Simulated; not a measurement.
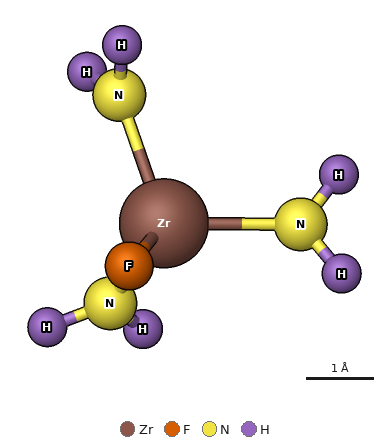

Figure 1. The starting structure (ball-and-stick view, seen at a tilt). Sticks mark near contacts. Bond lengths as drawn: F–Zr 1.94 Å, H–N 1.01 Å and N–Zr 2.05 Å.

# Run report: ZrN3H6F, molecular dynamics (part 1 of 3)

- system: ZrN3H6F
- method: RHF/def2-SVP

It belongs to a series of runs on one base structure; here: dynamics from the start.

Input file:
```yaml
crystal:
  periodic: [false, false, false]
  atoms:
    - { symbol: Zr, position_ang: [0.021205, -0.01515, -0.009753] }
    - { symbol: F, position_ang: [0.100155, -0.071631, 1.925574] }
    - { symbol: "N", position_ang: [1.912749, -0.019167, -0.806059] }
    - { symbol: H, position_ang: [2.676732, -0.596745, -0.496598] }
    - { symbol: H, position_ang: [2.257984, 0.594536, -1.523661] }
    - { symbol: "N", position_ang: [-0.94306, 1.683539, -0.639437] }
    - { symbol: H, position_ang: [-1.672984, 1.734141, -1.328912] }
    - { symbol: H, position_ang: [-0.809401, 2.606076, -0.25978] }
    - { symbol: "N", position_ang: [-0.993431, -1.646279, -0.732166] }
    - { symbol: H, position_ang: [-1.840043, -2.027499, -0.343645] }
    - { symbol: H, position_ang: [-0.702907, -2.241821, -1.488263] }
basis:
  gaussian: { orbitals: def2-SVP }
hamiltonian:
  xc: hf
md:
  timestep: 0.5
  n_steps: 166
  ensemble: nvt_langevin
  temperature: 1000.0
  initial_velocities: maxwell_boltzmann
  seed: 784232
  friction: 0.01
```

Launched with:
```bash
dft run input.yaml --threads 2 --pin off --max-ram 3072MiB --backend cpu --events-out ev --progress --plain --runs-dir out
```

What the program printed:
```
Engine: dft, aarch64-unknown-linux-gnu
Functional definition: HF
  exchange = exact_x
  correlation = 0
1299 factors; integrals over basis functions are off by at most 2.9e-4 eV
mean field evaluation 1: about -8503.5331 eV, gradient 6.3e1 eV
mean field evaluation 2: about -8503.6478 eV, gradient 6.3e1 eV
mean field evaluation 4: about -8511.6510 eV, gradient 3.5e0 eV
mean field evaluation 8: about -8511.7229 eV, gradient 1.2e-1 eV
mean field -8511.72301678 eV, -312.8000514137 hartree, gradient 8.9e-5 eV, S^2 0.000000; 0 other end points of the search recorded, 0 dependent functions left out
the calculation of the forces begins
reference -8511.72301678 eV, -312.8000514137 hartree; 24, 24 occupied and 93, 93 virtual orbitals, 1299 factors
md step     0: t =     0.00 fs  T =   909.1 K  F+E_penalty+E_count = -8511.72301678 eV  E_kin = 1.292600 eV  (36 SCF iters)
these checks for a lower state are left out or cut short: starts, cluster_reference, orbital_swaps, neighbouring_geometries, increment
1299 factors; integrals over basis functions are off by at most 3.0e-4 eV
mean field evaluation 16: about -8511.6920 eV, gradient 1.4e-3 eV
mean field -8511.69201238 eV, -312.7989120230 hartree, gradient 5.4e-6 eV, S^2 0.000000; 0 other end points of the search recorded, 0 dependent functions left out
the calculation of the forces begins
reference -8511.69201238 eV, -312.7989120230 hartree; 24, 24 occupied and 93, 93 virtual orbitals, 1299 factors
md step     1: t =     0.50 fs  T =   902.4 K  F+E_penalty+E_count = -8511.69201238 eV  E_kin = 1.283152 eV  (40 SCF iters)
[... from here on the SCF iterations and repeated set-up lines of each step are left out, up to the last step ...]
md step     2: t =     1.00 fs  T =   882.6 K  F+E_penalty+E_count = -8511.61238809 eV  E_kin = 1.254918 eV  (39 SCF iters)
md step     3: t =     1.50 fs  T =   802.0 K  F+E_penalty+E_count = -8511.50935599 eV  E_kin = 1.140355 eV  (40 SCF iters)
md step     4: t =     2.00 fs  T =   763.7 K  F+E_penalty+E_count = -8511.42019534 eV  E_kin = 1.085816 eV  (39 SCF iters)
md step     5: t =     2.50 fs  T =   729.2 K  F+E_penalty+E_count = -8511.37262386 eV  E_kin = 1.036825 eV  (39 SCF iters)
md step     6: t =     3.00 fs  T =   721.5 K  F+E_penalty+E_count = -8511.36883839 eV  E_kin = 1.025894 eV  (39 SCF iters)
md step     7: t =     3.50 fs  T =   759.5 K  F+E_penalty+E_count = -8511.39856596 eV  E_kin = 1.079908 eV  (39 SCF iters)
md step     8: t =     4.00 fs  T =   836.8 K  F+E_penalty+E_count = -8511.43119541 eV  E_kin = 1.189855 eV  (40 SCF iters)
md step     9: t =     4.50 fs  T =   808.0 K  F+E_penalty+E_count = -8511.43810360 eV  E_kin = 1.148835 eV  (40 SCF iters)
md step    10: t =     5.00 fs  T =   802.3 K  F+E_penalty+E_count = -8511.40221664 eV  E_kin = 1.140754 eV  (39 SCF iters)
md step    11: t =     5.50 fs  T =   785.6 K  F+E_penalty+E_count = -8511.32048203 eV  E_kin = 1.117066 eV  (39 SCF iters)
md step    12: t =     6.00 fs  T =   768.4 K  F+E_penalty+E_count = -8511.22052987 eV  E_kin = 1.092517 eV  (39 SCF iters)
md step    13: t =     6.50 fs  T =   777.6 K  F+E_penalty+E_count = -8511.15504566 eV  E_kin = 1.105658 eV  (39 SCF iters)
md step    14: t =     7.00 fs  T =   773.8 K  F+E_penalty+E_count = -8511.16352633 eV  E_kin = 1.100165 eV  (39 SCF iters)
md step    15: t =     7.50 fs  T =   825.1 K  F+E_penalty+E_count = -8511.22923658 eV  E_kin = 1.173110 eV  (39 SCF iters)
md step    16: t =     8.00 fs  T =   874.2 K  F+E_penalty+E_count = -8511.30533187 eV  E_kin = 1.243043 eV  (39 SCF iters)
md step    17: t =     8.50 fs  T =   931.9 K  F+E_penalty+E_count = -8511.35313215 eV  E_kin = 1.324977 eV  (38 SCF iters)
md step    18: t =     9.00 fs  T =   940.7 K  F+E_penalty+E_count = -8511.34058718 eV  E_kin = 1.337602 eV  (38 SCF iters)
md step    19: t =     9.50 fs  T =   914.3 K  F+E_penalty+E_count = -8511.26863926 eV  E_kin = 1.300054 eV  (38 SCF iters)
md step    20: t =    10.00 fs  T =   819.6 K  F+E_penalty+E_count = -8511.15719929 eV  E_kin = 1.165371 eV  (37 SCF iters)
md step    21: t =    10.50 fs  T =   723.9 K  F+E_penalty+E_count = -8511.04353171 eV  E_kin = 1.029333 eV  (39 SCF iters)
md step    22: t =    11.00 fs  T =   619.4 K  F+E_penalty+E_count = -8510.96028687 eV  E_kin = 0.880708 eV  (39 SCF iters)
md step    23: t =    11.50 fs  T =   567.6 K  F+E_penalty+E_count = -8510.93075580 eV  E_kin = 0.807018 eV  (39 SCF iters)
md step    24: t =    12.00 fs  T =   614.7 K  F+E_penalty+E_count = -8510.96466406 eV  E_kin = 0.873974 eV  (40 SCF iters)
md step    25: t =    12.50 fs  T =   606.6 K  F+E_penalty+E_count = -8511.03167378 eV  E_kin = 0.862559 eV  (39 SCF iters)
md step    26: t =    13.00 fs  T =   607.6 K  F+E_penalty+E_count = -8511.08228009 eV  E_kin = 0.863918 eV  (39 SCF iters)
md step    27: t =    13.50 fs  T =   609.2 K  F+E_penalty+E_count = -8511.07974380 eV  E_kin = 0.866147 eV  (40 SCF iters)
md step    28: t =    14.00 fs  T =   584.9 K  F+E_penalty+E_count = -8511.00331704 eV  E_kin = 0.831679 eV  (40 SCF iters)
md step    29: t =    14.50 fs  T =   451.2 K  F+E_penalty+E_count = -8510.88179675 eV  E_kin = 0.641500 eV  (39 SCF iters)
md step    30: t =    15.00 fs  T =   413.1 K  F+E_penalty+E_count = -8510.78032881 eV  E_kin = 0.587388 eV  (39 SCF iters)
md step    31: t =    15.50 fs  T =   389.8 K  F+E_penalty+E_count = -8510.75538299 eV  E_kin = 0.554189 eV  (39 SCF iters)
md step    32: t =    16.00 fs  T =   439.0 K  F+E_penalty+E_count = -8510.82213124 eV  E_kin = 0.624169 eV  (39 SCF iters)
md step    33: t =    16.50 fs  T =   463.6 K  F+E_penalty+E_count = -8510.92501916 eV  E_kin = 0.659228 eV  (39 SCF iters)
md step    34: t =    17.00 fs  T =   528.5 K  F+E_penalty+E_count = -8511.01403320 eV  E_kin = 0.751479 eV  (39 SCF iters)
md step    35: t =    17.50 fs  T =   539.2 K  F+E_penalty+E_count = -8511.04909214 eV  E_kin = 0.766663 eV  (39 SCF iters)
md step    36: t =    18.00 fs  T =   515.9 K  F+E_penalty+E_count = -8511.01612174 eV  E_kin = 0.733485 eV  (39 SCF iters)
md step    37: t =    18.50 fs  T =   484.2 K  F+E_penalty+E_count = -8510.93712247 eV  E_kin = 0.688492 eV  (39 SCF iters)
md step    38: t =    19.00 fs  T =   445.8 K  F+E_penalty+E_count = -8510.85239079 eV  E_kin = 0.633928 eV  (37 SCF iters)
md step    39: t =    19.50 fs  T =   407.5 K  F+E_penalty+E_count = -8510.79525696 eV  E_kin = 0.579478 eV  (40 SCF iters)
md step    40: t =    20.00 fs  T =   436.4 K  F+E_penalty+E_count = -8510.78292559 eV  E_kin = 0.620527 eV  (40 SCF iters)
md step    41: t =    20.50 fs  T =   482.2 K  F+E_penalty+E_count = -8510.83456677 eV  E_kin = 0.685630 eV  (40 SCF iters)
md step    42: t =    21.00 fs  T =   586.0 K  F+E_penalty+E_count = -8510.93388485 eV  E_kin = 0.833265 eV  (40 SCF iters)
md step    43: t =    21.50 fs  T =   618.6 K  F+E_penalty+E_count = -8511.03150009 eV  E_kin = 0.879608 eV  (41 SCF iters)
md step    44: t =    22.00 fs  T =   661.3 K  F+E_penalty+E_count = -8511.09185876 eV  E_kin = 0.940281 eV  (39 SCF iters)
md step    45: t =    22.50 fs  T =   681.3 K  F+E_penalty+E_count = -8511.09406913 eV  E_kin = 0.968773 eV  (40 SCF iters)
md step    46: t =    23.00 fs  T =   677.6 K  F+E_penalty+E_count = -8511.03092128 eV  E_kin = 0.963490 eV  (40 SCF iters)
md step    47: t =    23.50 fs  T =   535.4 K  F+E_penalty+E_count = -8510.94028160 eV  E_kin = 0.761220 eV  (41 SCF iters)
md step    48: t =    24.00 fs  T =   576.3 K  F+E_penalty+E_count = -8510.89218921 eV  E_kin = 0.819478 eV  (41 SCF iters)
md step    49: t =    24.50 fs  T =   570.0 K  F+E_penalty+E_count = -8510.90663329 eV  E_kin = 0.810428 eV  (41 SCF iters)
md step    50: t =    25.00 fs  T =   619.3 K  F+E_penalty+E_count = -8510.96273851 eV  E_kin = 0.880616 eV  (40 SCF iters)
md step    51: t =    25.50 fs  T =   609.5 K  F+E_penalty+E_count = -8511.02034320 eV  E_kin = 0.866624 eV  (39 SCF iters)
md step    52: t =    26.00 fs  T =   656.0 K  F+E_penalty+E_count = -8511.05582103 eV  E_kin = 0.932803 eV  (38 SCF iters)
md step    53: t =    26.50 fs  T =   669.4 K  F+E_penalty+E_count = -8511.06552919 eV  E_kin = 0.951743 eV  (39 SCF iters)
md step    54: t =    27.00 fs  T =   646.9 K  F+E_penalty+E_count = -8511.04530065 eV  E_kin = 0.919845 eV  (39 SCF iters)
md step    55: t =    27.50 fs  T =   613.1 K  F+E_penalty+E_count = -8510.99513569 eV  E_kin = 0.871788 eV  (40 SCF iters)
md step    56: t =    28.00 fs  T =   607.8 K  F+E_penalty+E_count = -8510.93609191 eV  E_kin = 0.864169 eV  (40 SCF iters)
md step    57: t =    28.50 fs  T =   561.7 K  F+E_penalty+E_count = -8510.89583184 eV  E_kin = 0.798605 eV  (40 SCF iters)
md step    58: t =    29.00 fs  T =   535.8 K  F+E_penalty+E_count = -8510.88591329 eV  E_kin = 0.761800 eV  (41 SCF iters)
md step    59: t =    29.50 fs  T =   568.2 K  F+E_penalty+E_count = -8510.91599916 eV  E_kin = 0.807864 eV  (40 SCF iters)
md step    60: t =    30.00 fs  T =   601.3 K  F+E_penalty+E_count = -8510.97683710 eV  E_kin = 0.854963 eV  (40 SCF iters)
md step    61: t =    30.50 fs  T =   695.6 K  F+E_penalty+E_count = -8511.05172280 eV  E_kin = 0.989091 eV  (41 SCF iters)
md step    62: t =    31.00 fs  T =   709.7 K  F+E_penalty+E_count = -8511.11850586 eV  E_kin = 1.009065 eV  (41 SCF iters)
md step    63: t =    31.50 fs  T =   765.2 K  F+E_penalty+E_count = -8511.14791618 eV  E_kin = 1.088025 eV  (39 SCF iters)
md step    64: t =    32.00 fs  T =   756.7 K  F+E_penalty+E_count = -8511.12684360 eV  E_kin = 1.075855 eV  (39 SCF iters)
md step    65: t =    32.50 fs  T =   711.2 K  F+E_penalty+E_count = -8511.06548958 eV  E_kin = 1.011262 eV  (39 SCF iters)
md step    66: t =    33.00 fs  T =   671.8 K  F+E_penalty+E_count = -8510.99960646 eV  E_kin = 0.955135 eV  (39 SCF iters)
md step    67: t =    33.50 fs  T =   682.9 K  F+E_penalty+E_count = -8510.97590970 eV  E_kin = 0.970968 eV  (39 SCF iters)
md step    68: t =    34.00 fs  T =   712.6 K  F+E_penalty+E_count = -8510.99981695 eV  E_kin = 1.013264 eV  (39 SCF iters)
md step    69: t =    34.50 fs  T =   763.6 K  F+E_penalty+E_count = -8511.04696087 eV  E_kin = 1.085742 eV  (39 SCF iters)
md step    70: t =    35.00 fs  T =   751.8 K  F+E_penalty+E_count = -8511.07914034 eV  E_kin = 1.069003 eV  (40 SCF iters)
md step    71: t =    35.50 fs  T =   762.8 K  F+E_penalty+E_count = -8511.06240861 eV  E_kin = 1.084597 eV  (39 SCF iters)
md step    72: t =    36.00 fs  T =   733.9 K  F+E_penalty+E_count = -8510.98602092 eV  E_kin = 1.043487 eV  (40 SCF iters)
md step    73: t =    36.50 fs  T =   626.2 K  F+E_penalty+E_count = -8510.87605323 eV  E_kin = 0.890328 eV  (39 SCF iters)
md step    74: t =    37.00 fs  T =   596.8 K  F+E_penalty+E_count = -8510.76670854 eV  E_kin = 0.848510 eV  (40 SCF iters)
md step    75: t =    37.50 fs  T =   573.2 K  F+E_penalty+E_count = -8510.68645537 eV  E_kin = 0.815002 eV  (39 SCF iters)
md step    76: t =    38.00 fs  T =   550.8 K  F+E_penalty+E_count = -8510.65145596 eV  E_kin = 0.783186 eV  (39 SCF iters)
md step    77: t =    38.50 fs  T =   528.2 K  F+E_penalty+E_count = -8510.66547594 eV  E_kin = 0.750989 eV  (38 SCF iters)
md step    78: t =    39.00 fs  T =   557.9 K  F+E_penalty+E_count = -8510.72260199 eV  E_kin = 0.793286 eV  (39 SCF iters)
md step    79: t =    39.50 fs  T =   607.8 K  F+E_penalty+E_count = -8510.79849004 eV  E_kin = 0.864156 eV  (39 SCF iters)
md step    80: t =    40.00 fs  T =   621.6 K  F+E_penalty+E_count = -8510.86115762 eV  E_kin = 0.883827 eV  (39 SCF iters)
md step    81: t =    40.50 fs  T =   685.7 K  F+E_penalty+E_count = -8510.87838221 eV  E_kin = 0.974949 eV  (40 SCF iters)
md step    82: t =    41.00 fs  T =   626.2 K  F+E_penalty+E_count = -8510.82611943 eV  E_kin = 0.890309 eV  (38 SCF iters)
md step    83: t =    41.50 fs  T =   572.8 K  F+E_penalty+E_count = -8510.72195892 eV  E_kin = 0.814477 eV  (40 SCF iters)
md step    84: t =    42.00 fs  T =   493.2 K  F+E_penalty+E_count = -8510.61761033 eV  E_kin = 0.701261 eV  (39 SCF iters)
md step    85: t =    42.50 fs  T =   457.8 K  F+E_penalty+E_count = -8510.56063610 eV  E_kin = 0.650862 eV  (39 SCF iters)
md step    86: t =    43.00 fs  T =   493.2 K  F+E_penalty+E_count = -8510.57314726 eV  E_kin = 0.701239 eV  (40 SCF iters)
md step    87: t =    43.50 fs  T =   586.9 K  F+E_penalty+E_count = -8510.62868809 eV  E_kin = 0.834446 eV  (39 SCF iters)
md step    88: t =    44.00 fs  T =   618.8 K  F+E_penalty+E_count = -8510.66382635 eV  E_kin = 0.879901 eV  (39 SCF iters)
md step    89: t =    44.50 fs  T =   550.4 K  F+E_penalty+E_count = -8510.64132216 eV  E_kin = 0.782641 eV  (39 SCF iters)
md step    90: t =    45.00 fs  T =   508.8 K  F+E_penalty+E_count = -8510.56496362 eV  E_kin = 0.723493 eV  (39 SCF iters)
md step    91: t =    45.50 fs  T =   427.3 K  F+E_penalty+E_count = -8510.46066756 eV  E_kin = 0.607553 eV  (39 SCF iters)
md step    92: t =    46.00 fs  T =   356.6 K  F+E_penalty+E_count = -8510.36803658 eV  E_kin = 0.506987 eV  (39 SCF iters)
md step    93: t =    46.50 fs  T =   327.0 K  F+E_penalty+E_count = -8510.31698503 eV  E_kin = 0.464930 eV  (39 SCF iters)
md step    94: t =    47.00 fs  T =   301.5 K  F+E_penalty+E_count = -8510.31567388 eV  E_kin = 0.428758 eV  (40 SCF iters)
md step    95: t =    47.50 fs  T =   324.4 K  F+E_penalty+E_count = -8510.36550628 eV  E_kin = 0.461231 eV  (40 SCF iters)
md step    96: t =    48.00 fs  T =   403.4 K  F+E_penalty+E_count = -8510.45426151 eV  E_kin = 0.573600 eV  (39 SCF iters)
md step    97: t =    48.50 fs  T =   469.5 K  F+E_penalty+E_count = -8510.54634884 eV  E_kin = 0.667517 eV  (40 SCF iters)
md step    98: t =    49.00 fs  T =   538.8 K  F+E_penalty+E_count = -8510.59624775 eV  E_kin = 0.766109 eV  (38 SCF iters)
md step    99: t =    49.50 fs  T =   534.7 K  F+E_penalty+E_count = -8510.58058726 eV  E_kin = 0.760215 eV  (38 SCF iters)
md step   100: t =    50.00 fs  T =   458.7 K  F+E_penalty+E_count = -8510.51244707 eV  E_kin = 0.652227 eV  (38 SCF iters)
md step   101: t =    50.50 fs  T =   411.9 K  F+E_penalty+E_count = -8510.43254794 eV  E_kin = 0.585611 eV  (38 SCF iters)
md step   102: t =    51.00 fs  T =   367.6 K  F+E_penalty+E_count = -8510.39569476 eV  E_kin = 0.522706 eV  (38 SCF iters)
md step   103: t =    51.50 fs  T =   397.7 K  F+E_penalty+E_count = -8510.43235051 eV  E_kin = 0.565422 eV  (38 SCF iters)
md step   104: t =    52.00 fs  T =   481.7 K  F+E_penalty+E_count = -8510.51590790 eV  E_kin = 0.684874 eV  (38 SCF iters)
md step   105: t =    52.50 fs  T =   550.0 K  F+E_penalty+E_count = -8510.60181287 eV  E_kin = 0.782039 eV  (38 SCF iters)
md step   106: t =    53.00 fs  T =   621.0 K  F+E_penalty+E_count = -8510.65544982 eV  E_kin = 0.882916 eV  (38 SCF iters)
md step   107: t =    53.50 fs  T =   632.6 K  F+E_penalty+E_count = -8510.65398771 eV  E_kin = 0.899451 eV  (38 SCF iters)
md step   108: t =    54.00 fs  T =   590.3 K  F+E_penalty+E_count = -8510.60435234 eV  E_kin = 0.839358 eV  (38 SCF iters)
```

Run time: the run behind this (11 atoms in its input) took 4 min of wall time on 2 threads of Arm Neoverse V2, with a peak memory of 0.25 GiB. The host was shared with other jobs. The program was a development build.
